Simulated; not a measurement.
# NaLiC2 (built on the sites of a database entry of NaC): phonon inputs changed

Wanted: the effect of changed and faulty phonon settings on NaLiC2 (built on the sites of a database entry of NaC).

Method: DFT PBEsol, scalar-relativistic, plane waves, norm-conserving pseudopotentials.

The structure was built from a prototype and need not be the compound's stable phase.

**1. The structure**

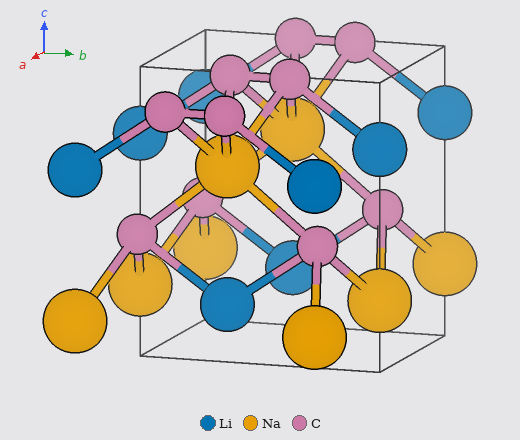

Start, viewed slightly off an axis; lithium blue, sodium orange, carbon pink. 2×1×1 cells are drawn. This picture shows the conventional cell, with its axes. Some periodic images of atoms are drawn too.

**2. Zone-centre response**

The cell comes from relaxations at this level that are not shown. The zone centre is the only wavevector solved here; it holds the modes that light can see, as far as symmetry allows. The response to a homogeneous field gives the Born charges and the dielectric tensor, and its change with displacement the Raman tensors.

The input, input.yaml:

```yaml
crystal:
  lattice:
    - [-1.9897324116, 2.5417797105, 2.9596540096]
    - [1.9897324116, -2.5417797105, 2.9596540096]
    - [1.9897324116, 2.5417797105, -2.9596540096]
  atoms:
    - { symbol: Li, position: [0.7697268851, 0.7697268851, 0.0] }
    - { symbol: Na, position: [0.2477598833, 0.2477598833, 0.0] }
    - { symbol: C, position: [0.6152913581, -0.0087433841, 0.6240347422] }
    - { symbol: C, position: [0.3672218737, -0.0087433841, 0.3759652578] }
kpoints:
  mp_grid: { grid: [8, 8, 8] }
hamiltonian:
  xc: pbesol
  pseudopotentials: { kind: nc }
scf:
  occupations: { method: fixed }
output:
  eigenvalues: true
phonons:
  method: dfpt
  dielectric: true
  rigid_motions: translations
  raman: true
```

Command:

```console
> dft run input.yaml --threads 4 --pin off --max-ram 7168MiB --backend cpu --events-out ev --progress --plain --runs-dir out
```

Numbers of over 12 decimals in the logs are rounded to 6 here.

The program printed:

```text
Engine: dft, x86_64-unknown-linux-gnu
Pseudopotentials: kind: nc
Pseudopotential: Li, nc, valence charge 3, recommended cutoff 1006.821291 eV (normal), Li.nc.paw (PseudoDojo's, or run here from an input of PseudoDojo's: the run reads no file of this project's for it)
Pseudopotential: Na, nc, valence charge 9, recommended cutoff 1197.300995 eV (normal), Na.nc.paw (PseudoDojo's, or run here from an input of PseudoDojo's: the run reads no file of this project's for it)
Pseudopotential: C, nc, valence charge 4, recommended cutoff 1115.666836 eV (normal), C.nc.paw (PseudoDojo's, or run here from an input of PseudoDojo's: the run reads no file of this project's for it)
Functional definition: PBEsol
  exchange = pbesol_x
  correlation = pbesol_c
Crystal: 4 atoms, lattice volume = 59.873 Å³
Basis set: ecut = 1197.300995 eV, 5653 PW (Γ), exchange–correlation on 100×100×100 points (8 copies of the dense FFT grid, shifted against one another)
Bands: 14, of which v1, the nominal top of the filled ones, is band 10 counted from 1 (9 counted from 0)
Symmetry: 4 space group operations
k-points: 260 of 512 (irreducible under 1 space group operation, time reversal used)
Non-local potential: Li, projectors of the file, l = 0: 2, l = 1: 2
Non-local potential: Na, projectors of the file, l = 0: 2, l = 1: 2
Non-local potential: C, projectors of the file, l = 0: 2, l = 1: 2
Initial density: superposition of atomic densities (chi_scale 0.1, normalization cell, long waves kept (reshape's long-wave potential 0.00 eV rms))
Initial wavefunctions: pseudopotential atomic-orbital guess
Functional: x = pbesol(κ = 0.804, μ = 0.123457), c = pbesol(β = 0.046)
SCF iter   1: F=—  HF=-1763.674311 eV  |F-HF|=—  |Δ(HF+E_count)|=         —  Δρ=8.64e-2  dr2=3.81e0  ethr=3.10e-3  ⟨swp⟩=5.0  Hψ=18480  notcnv=0  defer=502
preconditioner: auto → none  [insulator: Δε(μ)=4.467 eV  Ē_g=10.947 eV  n_scr=14 (ndim 8)  ℏωp=15.2 eV  f_vac=0.000  ε∞_Penn≈2.9]
SCF iter   2: F=—  HF=-1762.301197 eV  |F-HF|=—  |Δ(HF+E_count)|=    1.37e0  Δρ=2.77e-2  dr2=2.67e-1  ethr=3.10e-3  ⟨swp⟩=3.0  Hψ=9651  notcnv=0  defer=458
SCF iter   3: F=—  HF=-1762.225840 eV  |F-HF|=—  |Δ(HF+E_count)|=   7.54e-2  Δρ=1.21e-2  dr2=4.26e-2  ethr=1.34e-3  ⟨swp⟩=2.4  Hψ=5301  notcnv=0  defer=516
SCF iter   4: F=—  HF=-1762.220166 eV  |F-HF|=—  |Δ(HF+E_count)|=   5.67e-3  Δρ=1.84e-3  dr2=9.88e-4  ethr=2.13e-4  ⟨swp⟩=2.0  Hψ=5498  notcnv=0  defer=518
SCF iter   5: F=—  HF=-1762.220646 eV  |F-HF|=—  |Δ(HF+E_count)|=   4.81e-4  Δρ=3.07e-4  dr2=5.02e-5  ethr=4.94e-6  ⟨swp⟩=2.0  Hψ=5332  notcnv=0  defer=520
SCF iter   6: F=—  HF=-1762.220692 eV  |F-HF|=—  |Δ(HF+E_count)|=   4.53e-5  Δρ=4.96e-5  dr2=8.21e-7  ethr=2.51e-7  ⟨swp⟩=2.0  Hψ=4966  notcnv=0  defer=520
SCF iter   7: F=—  HF=-1762.220692 eV  |F-HF|=—  |Δ(HF+E_count)|=   1.93e-7  Δρ=9.37e-6  dr2=3.34e-8  ethr=4.10e-9  ⟨swp⟩=2.9  Hψ=6727  notcnv=0  defer=308
SCF iter   8: F=—  HF=-1762.220692 eV  |F-HF|=—  |Δ(HF+E_count)|=   8.15e-9  Δρ=1.83e-6  dr2=1.21e-9  ethr=1.67e-10  ⟨swp⟩=2.9  Hψ=6240  notcnv=0  defer=308
SCF iter   9: F=-1762.220692 eV  HF=-1762.220692 eV  |F-HF|=5.75e-11  |Δ(HF+E_count)|=  4.71e-11  Δρ=4.10e-7  dr2=5.26e-11  ethr=1.00e-12  ⟨swp⟩=11.3  Hψ=27312  notcnv=0
SCF 1 converged in 9 iterations: F = -1762.220692 eV  dr2 = 5.26e-11
NSCF: frozen V_eff on 4 k-points
DFPT response loops at Γ: preconditioner auto → none (the input reference at scf.mixing.eps_inf says where Resta's filter doesn't serve); β = 0.50; Broyden in place of MSR1
── the response to a field inside a basis, on 8×8×8 k-points: an SCF that follows is theirs, and a resumed run solves both again ──
Bands: 11, of which v1, the nominal top of the filled ones, is band 10 counted from 1 (9 counted from 0)
k-points: 94 of 512 (time reversal used)
Initial density: handed on by an earlier stage of this run
Initial wavefunctions: pseudopotential atomic-orbital guess (no wavefunctions were taken with the density)
Eigensolver: Dense (94 Hₖ)
SCF iter   1: F=—  HF=-1762.217565 eV  |F-HF|=—  |Δ(HF+E_count)|=         —  Δρ=7.66e-5  dr2=3.61e-7  ethr=1.00e-1
preconditioner: auto → none  [insulator: Δε(μ)=3.395 eV  Ē_g=8.122 eV  n_scr=14 (ndim 8)  ℏωp=15.2 eV  f_vac=0.063  ε∞_Penn≈4.5]
SCF iter   2: F=—  HF=-1762.217566 eV  |F-HF|=—  |Δ(HF+E_count)|=   9.97e-7  Δρ=3.79e-5  dr2=8.22e-8  ethr=1.81e-9
SCF iter   3: F=—  HF=-1762.217566 eV  |F-HF|=—  |Δ(HF+E_count)|=   3.50e-7  Δρ=4.55e-6  dr2=1.16e-8  ethr=4.11e-10
SCF iter   4: F=-1762.217566 eV  HF=-1762.217566 eV  |F-HF|=5.39e-11  |Δ(HF+E_count)|=   1.31e-9  Δρ=5.76e-7  dr2=4.56e-11  ethr=5.82e-11
SCF 1 converged in 4 iterations: F = -1762.217566 eV  dr2 = 4.56e-11
DFPT response loops at Γ: mixed as the last ones told, above
DFPT response loops at Γ: mixed as the last ones told, above
DFPT response loops at Γ: mixed as the last ones told, above
SCF converged after 9 iterations
Free energy (F): -1762.220692 eV
Harris-Foulkes:  -1762.220692 eV  (|F-HF|=5.75e-11)
Internal energy: -1762.220692 eV  (E = F + TS)
E sigma→0 (E₀):  -1762.220692 eV
Fermi energy:    1.058422 eV
--- Per-component energies (eV) ---
  E_band       = -326.801735
  E_kinetic    = 1113.938854
  E_local      = -1806.408705  (includes V_loc(G=0)·N_el)
  E_nonlocal   = -536.969768
  E_hartree    = 662.211171
  E_xc         = -341.487993
  E_vxc        = -421.784384  (∫ρ·V_xc dr)
  E_ewald      = -853.504251
  E_smearing   = -0.000000  (= −TS)
  E_closure    = 0.000000  (closes the sum)
  Σ components = -1762.220692   (vs F -1762.220692, Δ=0.00e0)
--- Band table (eV; the first three rows and the last of 260) ---
  k-point 0: bands = [... 6 lower, -1.4406, -0.6500, 0.3938, 0.4890, 4.9802, 7.0546, 7.4386, 10.1191]
  k-point 1: bands = [... 6 lower, -1.6860, -0.4211, 0.2930, 0.4561, 5.1525, 6.6377, 7.6218, 9.8784]
  k-point 2: bands = [... 6 lower, -2.0053, -0.3496, 0.0830, 0.5984, 5.4034, 5.7679, 8.2608, 9.9807]
  k-point 259: bands = [... 6 lower, -2.3240, -0.9503, 0.0307, 0.4155, 7.2688, 8.0355, 8.0975, 8.8920]
--- Phonons (Γ-DFPT): 9 representative perturbations + reference, on 260 of 512 k-points (Σ response iterations 33) ---
  k mesh reduced under 1 symmetry operation, with k and −k counted as one. Each operation leaves every solved perturbation unchanged. A smaller set is not considered because the run solves the response to a homogeneous field
  ASR residual: 3.468e-3 → 0.000e0 eV/Å²; symmetrization residual: 4.028e-6 eV/Å²
  ASR residual per site (eV/Å²): 1.18e-4 3.47e-3 2.53e-4 2.53e-4
  Γ frequencies (cm⁻¹): 0.00 0.00 0.00 159.53 198.56 268.85 269.53 275.38 285.77 306.40 365.51 1874.91
  ε∞ (high-frequency dielectric tensor):
        2.671818     0.000000     0.000000
        0.000000     3.214632     0.000000
        0.000000     0.000000     2.769526
  ε⁰ (static dielectric tensor: ions relaxed, cell fixed):
        7.454282     0.000000    -0.000000
        0.000000     7.829717    -0.000000
       -0.000000    -0.000000     6.673567
  ε⁰ − ε∞ (ionic part):
        4.782464     0.000000    -0.000000
        0.000000     4.615086    -0.000000
       -0.000000    -0.000000     3.904040
  softest optical mode at Γ: 159.53 cm⁻¹; the repairs (sum rule, projections) moved no ω² at Γ by more than (6.57 cm⁻¹)²
  Born effective charges Z* (e; rows j = field, columns β = displacement):
    site 0:
         0.98963    0.00000    0.00000
         0.00000    0.97595    0.00000
         0.00000    0.00000    1.00798
    site 1:
         0.99399    0.00000    0.00000
         0.00000    0.90407    0.00000
         0.00000    0.00000    0.94967
    site 2:
        -0.99181    0.00000    0.00000
         0.00000   -0.94001    0.00815
         0.00000   -0.02501   -0.97882
    site 3:
        -0.99181    0.00000    0.00000
         0.00000   -0.94001   -0.00815
         0.00000    0.02501   -0.97882
  Z* charge neutrality: 5.905e-5 e pre-enforcement
  k-mesh period / interband length: 35.0 Å / 1.21 Å = 29.03 at k = (0.0000, 0.0000, -0.5000), direct gap 3.403 eV — 14 or more, which is no proof of convergence
  Raman tensors (in the event stream and the table raman_tensors.tsv): an entry may err by 8.1e-3 Å², one of the second-order susceptibility by 1.2e-3 pm/V (basis, points and sum rule); their sum over the sites missed zero by 8.170e-5 Å² ahead of its enforcement
  optical modes at Γ without the LO–TO term, one row a degenerate level:
      ω (cm⁻¹)  modes    IR ((D/Å)²/amu)  static Raman (Å⁴/amu)  depolarisation
        159.53      1             2.3206                13.4248           0.750
        198.56      1             2.3333                 0.0002           0.750
        268.85      1             0.0000                19.6257           0.750
        269.53      1             7.9602                 0.1349           0.705
        275.38      1             5.6928                 0.0666           0.750
        285.77      1             0.1030                 1.5666           0.750
        306.40      1             0.0019                 0.0092           0.543
        365.51      1             4.9577                 7.0401           0.750
       1874.91      1             0.0035               646.2346           0.055
  optical modes at Γ + LO–TO along q̂ = [1.0000, 0.0000, 0.0000]:
      ω (cm⁻¹)  modes    IR ((D/Å)²/amu)  static Raman (Å⁴/amu)  depolarisation
        159.53      1             2.3206                13.4248           0.750
        218.66      1             0.1392                 0.0227           0.750
        268.85      1             0.0000                19.6257           0.750
        269.53      1             7.9602                 0.1349           0.705
        285.77      1             0.1030                 1.5666           0.750
        306.40      1             0.0019                 0.0092           0.543
        365.51      1             4.9577                 7.0401           0.750
        417.68      1             7.8870                 0.0301           0.750
       1874.91      1             0.0035               646.2346           0.055
  optical modes at Γ + LO–TO along q̂ = [0.0000, 1.0000, 0.0000]:
      ω (cm⁻¹)  modes    IR ((D/Å)²/amu)  static Raman (Å⁴/amu)  depolarisation
        198.56      1             2.3333                 0.0002           0.750
        203.20      1             0.8231                15.4168           0.750
        268.85      1             0.0000                19.6257           0.750
        269.53      1             7.9602                 0.1349           0.705
        275.38      1             5.6928                 0.0666           0.750
        287.00      1             0.0387                 2.8041           0.750
        306.40      1             0.0019                 0.0092           0.543
        445.92      1             6.5195                 4.0123           0.750
       1874.91      1             0.0035               646.2346           0.055
  optical modes at Γ + LO–TO along q̂ = [0.0000, 0.0000, 1.0000]:
      ω (cm⁻¹)  modes    IR ((D/Å)²/amu)  static Raman (Å⁴/amu)  depolarisation
        159.53      1             2.3206                13.4248           0.750
        198.56      1             2.3333                 0.0002           0.750
        268.85      1             0.0000                19.6257           0.750
        275.38      1             5.6928                 0.0666           0.750
        285.77      1             0.1030                 1.5666           0.750
        306.39      1             0.0001                 0.0087           0.518
        365.51      1             4.9577                 7.0401           0.750
        418.41      1             7.9618                 0.0502           0.400
       1874.92      1             0.0037               646.4994           0.055
```

It took 5.4 min on 4 threads of Intel Xeon 6975P-C (Granite Rapids), shared host; peak memory 3.6 GiB.

Numbers from this step:

| Quantity | Value |
| --- | --- |
| gap on the k-mesh | 3.323 eV |
| volume per atom | 14.97 Å³ |
| sum-rule residual before enforcement | 0.003468 eV/Å² |
| miss of the charge sum rule | 5.91e-5 e |
| point group | mm2 |
| highest optical mode at the zone centre (no LO-TO term) | 1875 cm⁻¹ |
| lowest optical zone-centre mode | 159.5 cm⁻¹ |
| mean high-frequency dielectric constant | 2.885 |
| largest Born charge (third of the trace) | 0.9912 e |
| mean static dielectric constant | 7.319 |
| top of the zone-centre spectrum with the field | 1875 cm⁻¹ |

Without the LO-TO term. Patterns of degenerate modes are one choice out of their space. The modes at Γ (shares of kinetic energy by element, %):

| mode | frequency (cm⁻¹) | symmetry | Li % | Na % | C % |
| --- | --- | --- | --- | --- | --- |
| 1 | 0.0 | acoustic | 13 | 43 | 45 |
| 2 | 0.0 | acoustic | 13 | 43 | 45 |
| 3 | 0.0 | acoustic | 13 | 43 | 45 |
| 4 | 159.5 | B2 | 3 | 15 | 82 |
| 5 | 198.6 | B1 | 84 | 14 | 2 |
| 6 | 268.9 | A2 | 0 | 0 | 100 |
| 7 | 269.5 | A1 | 41 | 12 | 47 |
| 8 | 275.4 | B1 | 3 | 43 | 54 |
| 9 | 285.8 | B2 | 51 | 37 | 12 |
| 10 | 306.4 | A1 | 46 | 45 | 9 |
| 11 | 365.5 | B2 | 33 | 5 | 61 |
| 12 | 1874.9 | A1 | 0 | 0 | 100 |

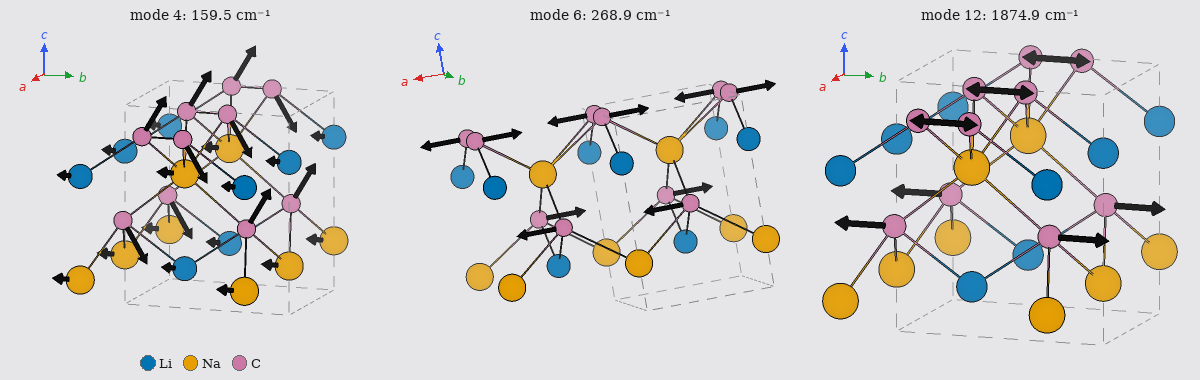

Displacement patterns of modes 4, 6 and 12 at Γ; arrows are exaggerated. 2×1×1 conventional cells are drawn. Some periodic images of atoms are drawn too.

Before it was imposed, the acoustic sum rule was missed by 0.0035 eV/Å² and the charge sum rule by 5.9e-5 e. Small misses are needed for a sound result but don't prove that mesh and cutoff are converged. The lowest optical mode is real, 160 cm⁻¹.

(Part 1 of 2 ends here.)

[Logs are printed without paths, hosts, clocks, repeated set-up lines and the standing remarks that a program may print on its own settings, such as how far it seeks lower states.]

[Hosts, paths, dates, database ids (printed as entryN), source tags and the programs' standing remarks are cut or masked in the printed files.]
